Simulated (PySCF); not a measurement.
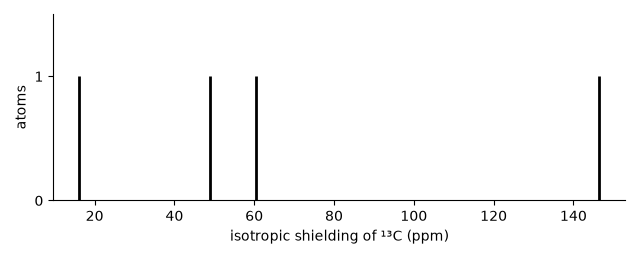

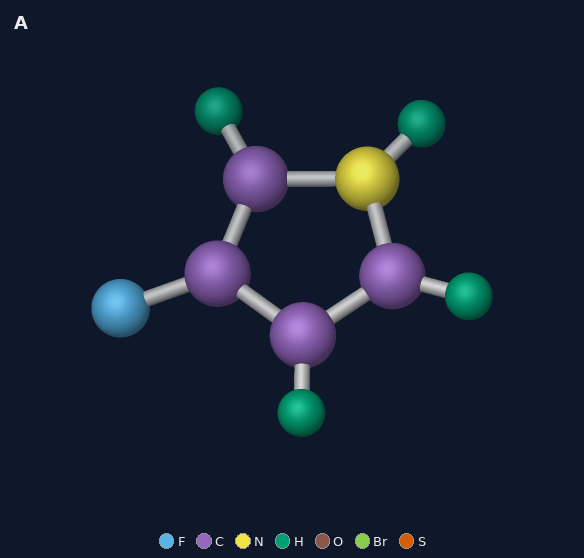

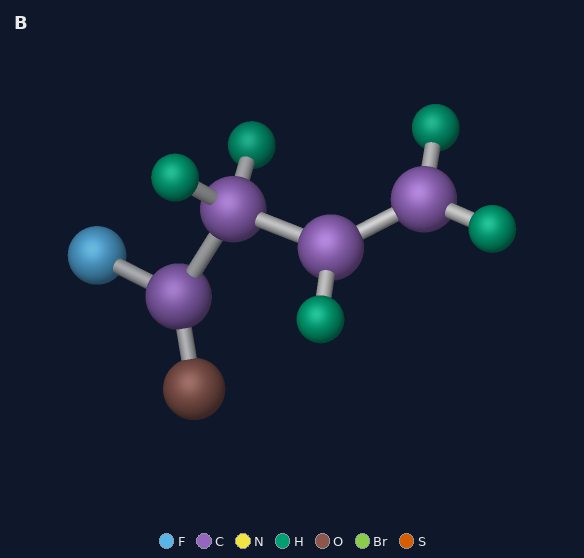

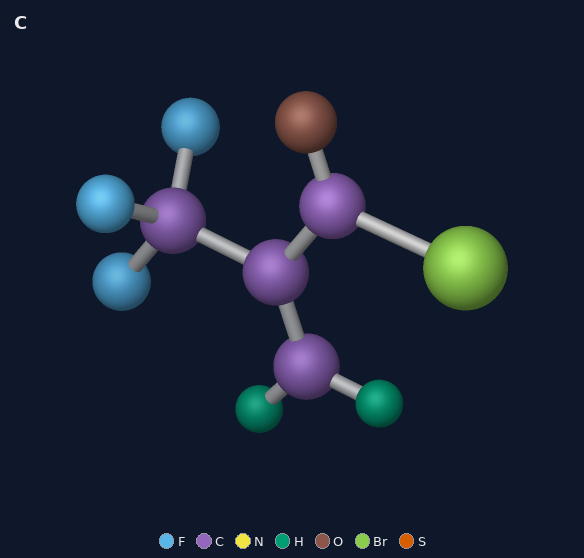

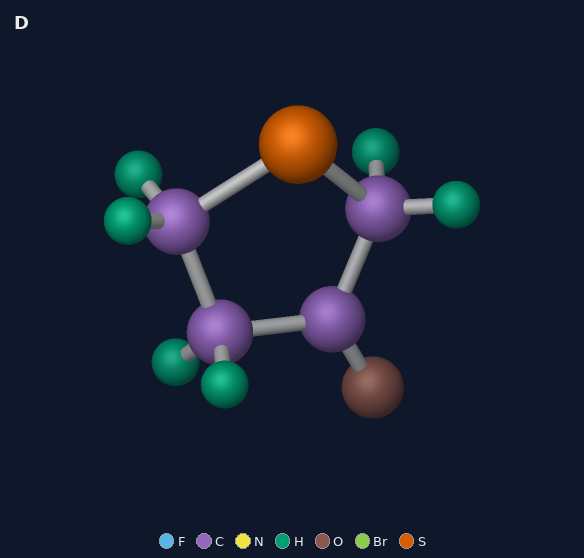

The sticks are computed shieldings of one of the molecules, for one fixed geometry (GFN2-xTB) without averaging over rotations. Low shielding means a high chemical shift. Method: GIAO PBE0/pcSseg-1 NMR shielding, non-relativistic, gas phase (PySCF 2.14.0).

**Which molecule gives this pattern?**

B, `C=CCC(=O)F`. Its 4 C atoms give lines at 16.1, 48.8, 60.5, 146.5 ppm.

The geometry is semi-empirical. Around Br such bond lengths and angles can be off by a tenth of an ångström or more and by several degrees, and values that hang on the shape move with them.

Time and hardware: 4 timed runs behind this (PBE0/pcSseg-1 NMR shielding; inputs of 10 to 12 atoms) took 22 to 87 s of wall time each, on one thread (processor not recorded).
